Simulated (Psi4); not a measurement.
**Run report: CH₃AlF₂O, single-point calculation**

System: CH₃AlF₂O, SMILES C[O][Al]([F])[F].
Method: r2SCAN/def2-SVP, RKS, dispersion D4 (Psi4 1.11).

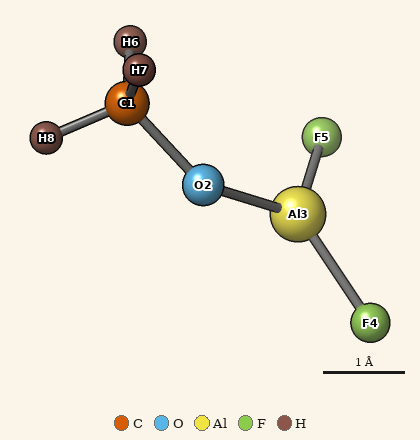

*The structure (ball-and-stick view, seen at a tilt; atoms are numbered from 1 in the order of the input). Sticks mark near contacts.*

Bond lengths as drawn: Al–F 1.63 to 1.64 Å, Al–O 1.66 Å, C–H 0.93 to 1.10 Å and C–O 1.40 Å.

### The input (input.in)
```
memory 1600 MB

molecule geom {
  0 1
  C     -0.209573     0.872953     1.040497
  O     -0.430373    -0.344047     0.381597
  Al     0.257027    -1.184047    -0.876303
  F     -0.363173    -2.630447    -1.315503
  F      1.549727    -0.608947    -1.702803
  H      0.639027     1.426453     0.624197
  H     -0.042800     0.715700     1.941600
  H     -1.101673     1.501153     0.963797
  symmetry c1
}

set basis def2-SVP

result, w = energy("r2scan-d4", return_wfn=True)
print_variables()
```

Run on 1 thread of Intel Xeon (Granite Rapids), 64 GiB of memory available, shared host.

Run as:
```bash
psi4 -n 1 input.in input.out
```

### What the program printed
```
Psi4 1.11 release

   => Loading Basis Set <=

    Name: DEF2-SVP
    Role: ORBITAL
    Keyword: BASIS

   => R2SCAN-D4(BJ,EEQ)ATM: Empirical Dispersion <=

        a1 =       0.515592
        a2 =       5.773429
       alp =      16.000000
        s6 =       1.000000
        s8 =       0.601875
        s9 =       1.000000
        ga =       3.000000
        gc =       2.000000
        wf =       6.000000

         ---------------------------------------------------------
                                   SCF
                              RKS Reference
                        1 Threads,   1525 MiB Core
         ---------------------------------------------------------

  ==> Geometry <==

    Molecular point group: c1
    Full point group: C1

    Geometry (in Angstrom), charge = 0, multiplicity = 1:

       Center              X                  Y                   Z               Mass
    ------------   -----------------  -----------------  -----------------  -----------------
         C           -0.413429503418     1.756800505319     1.653436690673    12.000000000000
         O           -0.634229503418     0.539800505319     0.994536690673    15.994914619570
         AL           0.053170496582    -0.300199494681    -0.263363309327    26.981538530000
         F           -0.567029503418    -1.746599494681    -0.702563309327    18.998403162730
         F            1.345870496582     0.274900505319    -1.089863309327    18.998403162730
         H            0.435170496582     2.310300505319     1.237136690673     1.007825032230
         H           -0.246656503418     1.599547505319     2.554539690673     1.007825032230
         H           -1.305529503418     2.385000505319     1.576736690673     1.007825032230

  Running in c1 symmetry.

  Rotational constants: A =      0.21618  B =      0.09126  C =      0.06484 [cm^-1]
  Rotational constants: A =   6480.87330  B =   2736.04886  C =   1943.98412 [MHz]
  Nuclear repulsion =  227.440728650629524

  Charge       = 0
  Multiplicity = 1
  Electrons    = 48
  Nalpha       = 24
  Nbeta        = 24

  ==> Algorithm <==

  SCF Algorithm Type is DF.
  DIIS enabled.
  MOM disabled.
  Fractional occupation disabled.
  Guess Type is SAD.
  Energy threshold   = 1.00e-06
  Density threshold  = 1.00e-06
  Integral threshold = 1.00e-12

  ==> Primary Basis <==

  Basis Set: DEF2-SVP
    Blend: DEF2-SVP
    Number of shells: 41
    Number of basis functions: 89
    Number of Cartesian functions: 94
    Spherical Harmonics?: true
    Max angular momentum: 2

  ==> DFT Potential <==

   => LibXC <=

    Version 7.1.2

   => Composite Functional: R2SCAN-D4BJEEQATM <=

    r2SCAN Meta-GGA XC Functional  (0.1021/acs.jpclett.0c02405)

    Deriv               =              1
    GGA                 =           TRUE
    Meta                =           TRUE

    Exchange Hybrid     =          FALSE
    MP2 Hybrid          =          FALSE

   => Exchange Functionals <=

    1.0000   XC_MGGA_X_R2SCAN

   => Correlation Functionals <=

    1.0000   XC_MGGA_C_R2SCAN

   => LibXC Density Thresholds  <==

    XC_MGGA_C_R2SCAN:  1.00E-15
    XC_MGGA_X_R2SCAN:  1.00E-11

   => Molecular Quadrature <=

    Radial Scheme          =       TREUTLER
    Pruning Scheme         =           NONE
    Nuclear Scheme         =       TREUTLER

    Blocking Scheme        =         OCTREE
    BS radius alpha        =              1
    Pruning alpha          =              1
    Radial Points          =             75
    Spherical Points       =            302
    Total Points           =         173505
    Total Blocks           =           1353
    Max Points             =            256
    Max Functions          =             86
    Weights Tolerance      =       1.00E-15

   => Loading Basis Set <=

    Name: (DEF2-SVP AUX)
    Role: JKFIT
    Keyword: DF_BASIS_SCF

  ==> Integral Setup <==

  DFHelper Memory: AOs need 0.030 GiB; user supplied 0.333 GiB.
  SCF_SUBTYPE=INCORE selected. In-core MEM_DF algorithm will be used.
  Using in-core AOs.

  ==> MemDFJK: Density-Fitted J/K Matrices <==

    J tasked:                   Yes
    K tasked:                    No
    wK tasked:                   No
    Memory [MiB]:               340
    Algorithm:                 Core
    Schwarz Cutoff:           1E-12
    Mask sparsity (%):       6.2871
    Fitting Condition:        1E-10

   => Auxiliary Basis Set <=

  Basis Set: (DEF2-SVP AUX)
    Blend: DEF2-UNIVERSAL-JKFIT
    Number of shells: 156
    Number of basis functions: 488
    Number of Cartesian functions: 583
    Spherical Harmonics?: true
    Max angular momentum: 4

  Cached 100.0% of DFT collocation blocks in 0.785 [GiB].

  Minimum eigenvalue in the overlap matrix is 9.7756090449E-03.
  Reciprocal condition number of the overlap matrix is 1.8421648407E-03.
    Using symmetric orthogonalization.

  ==> Pre-Iterations <==

  SCF Guess: Superposition of Atomic Densities via on-the-fly atomic UHF (no occupation information).

   -------------------------
    Irrep   Nso     Nmo
   -------------------------
     A         89      89
   -------------------------
    Total      89      89
   -------------------------

  ==> Iterations <==

                           Total Energy        Delta E     RMS |[F,P]|

   @DF-RKS iter SAD:  -556.09404883813386   -5.56094e+02   0.00000e+00
   @DF-RKS iter   1:  -556.56254856961084   -4.68500e-01   1.06059e-02 ADIIS/DIIS
   @DF-RKS iter   2:  -555.79607598118309    7.66473e-01   1.86155e-02 ADIIS/DIIS
   @DF-RKS iter   3:  -556.89276902358256   -1.09669e+00   2.82982e-03 ADIIS/DIIS
   @DF-RKS iter   4:  -556.91368468213784   -2.09157e-02   1.24298e-03 ADIIS/DIIS
   @DF-RKS iter   5:  -556.91775138322055   -4.06670e-03   2.73356e-04 ADIIS/DIIS
   @DF-RKS iter   6:  -556.91795287437526   -2.01491e-04   9.41016e-05 DIIS
   @DF-RKS iter   7:  -556.91798501248400   -3.21381e-05   1.34032e-05 DIIS
   @DF-RKS iter   8:  -556.91798559995038   -5.87466e-07   2.53194e-06 DIIS
   @DF-RKS iter   9:  -556.91798561072460   -1.07742e-08   1.73336e-06 DIIS
   @DF-RKS iter  10:  -556.91798561863334   -7.90874e-09   2.15313e-07 DIIS
  Energy and wave function converged.

  ==> Post-Iterations <==

   Electrons on quadrature grid:
      Ntotal   =   47.9999943079 ; deviation = -5.692e-06

    Orbital Energies [Eh]
    ---------------------

    Doubly Occupied:

       1A    -55.790636     2A    -24.461302     3A    -24.459527
       4A    -18.958183     5A    -10.088858     6A     -4.106695
       7A     -2.651226     8A     -2.645458     9A     -2.643947
      10A     -1.089111    11A     -1.080754    12A     -0.955221
      13A     -0.661262    14A     -0.465250    15A     -0.439142
      16A     -0.420750    17A     -0.417997    18A     -0.394860
      19A     -0.375081    20A     -0.369919    21A     -0.359636
      22A     -0.350892    23A     -0.273725    24A     -0.269312

    Virtual:

      25A     -0.037858    26A      0.010550    27A      0.076941
      28A      0.104215    29A      0.127843    30A      0.158186
      31A      0.172448    32A      0.187653    33A      0.216360
      34A      0.305999    35A      0.370040    36A      0.421299
      37A      0.437939    38A      0.472804    39A      0.485600
      40A      0.508249    41A      0.553752    42A      0.619931
      43A      0.663113    44A      0.676116    45A      0.727005
      46A      0.791758    47A      0.863734    48A      0.892684
      49A      0.968610    50A      1.022045    51A      1.135971
      52A      1.213080    53A      1.229306    54A      1.243731
      55A      1.277762    56A      1.295006    57A      1.333669
      58A      1.385807    59A      1.471426    60A      1.549508
      61A      1.561873    62A      1.649235    63A      1.756419
      64A      1.799824    65A      1.813360    66A      1.848737
      67A      1.979308    68A      2.066671    69A      2.280708
      70A      2.379752    71A      2.448293    72A      2.660176
      73A      2.765590    74A      2.793564    75A      2.911195
      76A      3.014881    77A      3.068743    78A      3.072295
      79A      3.073375    80A      3.077922    81A      3.131016
      82A      3.154630    83A      3.170209    84A      3.186203
      85A      3.278310    86A      3.340200    87A      3.380856
      88A      3.521137    89A      3.656218

    Final Occupation by Irrep:
              A
    DOCC [    24 ]
    NA   [    24 ]
    NB   [    24 ]

  @DF-RKS Final Energy:  -556.91798561863334

   => Energetics <=

    Nuclear Repulsion Energy =            227.4407286506295236
    One-Electron Energy =               -1225.9727544937641142
    Two-Electron Energy =                 496.4400937720558886
    DFT Exchange-Correlation Energy =     -54.8249182448483268
    Empirical Dispersion Energy =          -0.0011353027064282
    VV10 Nonlocal Energy =                  0.0000000000000000
    Total Energy =                       -556.9179856186333382

Computation Completed

Properties will be evaluated at   0.000000,   0.000000,   0.000000 [a0]

Properties computed using the SCF density matrix

 Multipole Moments:

 ------------------------------------------------------------------------------------
     Multipole            Electronic (a.u.)      Nuclear  (a.u.)        Total (a.u.)
 ------------------------------------------------------------------------------------

 L = 1.  Multiply by 2.5417464519 to convert [e a0] to [Debye]
 Dipole X            :          1.8290379           -1.8342497           -0.0052118
 Dipole Y            :         -6.8818357            7.5705665            0.6887308
 Dipole Z            :         -6.4399469            6.9726437            0.5326968
 Magnitude           :                                                    0.8707142

 ------------------------------------------------------------------------------------

	total time  =          8 seconds =       0.13 minutes

  Variable Map:
  ----------------------------------------------------------------------------
  "CURRENT ENERGY"                                    =>    -556.917985618633
  "CURRENT REFERENCE ENERGY"                          =>    -556.917985618633
  "DD SOLVATION ENERGY"                               =>       0.000000000000
  "DFT FUNCTIONAL TOTAL ENERGY"                       =>    -556.916850315927
  "DFT TOTAL ENERGY"                                  =>    -556.917985618633
  "DFT VV10 ENERGY"                                   =>       0.000000000000
  "DFT XC ENERGY"                                     =>     -54.824918244848
  "DISPERSION CORRECTION ENERGY"                      =>      -0.001135302706
  "GRID ELECTRONS ALPHA"                              =>      23.999997153966
  "GRID ELECTRONS BETA"                               =>      23.999997153966
  "GRID ELECTRONS TOTAL"                              =>      47.999994307931
  "NUCLEAR REPULSION ENERGY"                          =>     227.440728650630
  "ONE-ELECTRON ENERGY"                               =>   -1225.972754493764
  "PCM POLARIZATION ENERGY"                           =>       0.000000000000
  "PE ENERGY"                                         =>       0.000000000000
  "R2SCAN-D4(BJ,EEQ)ATM DISPERSION CORRECTION ENERGY" =>      -0.001135302706
  "SCF ITERATION ENERGY"                              =>    -556.917985618633
  "SCF ITERATIONS"                                    =>      10.000000000000
  "SCF TOTAL ENERGY"                                  =>    -556.917985618633
  "TWO-ELECTRON ENERGY"                               =>     496.440093772056
  "XC GRID RADIAL POINTS"                             =>      75.000000000000
  "XC GRID SPHERICAL POINTS"                          =>     302.000000000000
  "XC GRID TOTAL POINTS"                              =>  173505.000000000000

  Array Variable Map:
  ----------------------------------------------------------------------------
  "CURRENT DIPOLE"                                    =>      -0.005211847287 ... 0.532696819847 1 by 3
  "SCF DIPOLE"                                        =>      -0.005211847287 ... 0.532696819847 1 by 3
  "SCF TOTAL ENERGIES"                                =>    -556.094048838134 ... -556.917985618633 1 by 11

    Psi4 run time: 0:00:08.22
```

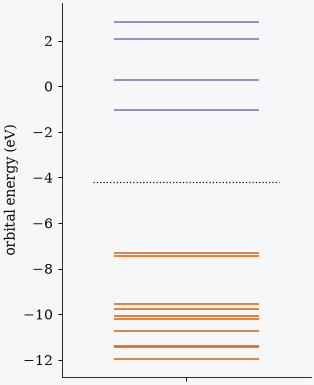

*Orbital energies near the frontier; the dotted line parts filled from empty levels, and levels within 0.02 eV of each other stand side by side.*

Highest filled −7.33 eV, lowest empty −1.03 eV, 6.30 eV apart.

### Summary

- outcome: converged
- total energy: −556.917986 hartree
- dispersion energy: −0.001135 hartree
- basis functions: 89
- HOMO: −7.33 eV
- LUMO: −1.03 eV
- dipole moment: 2.21 D
- wall time: 9.3 s
- peak memory: 1.1 GiB
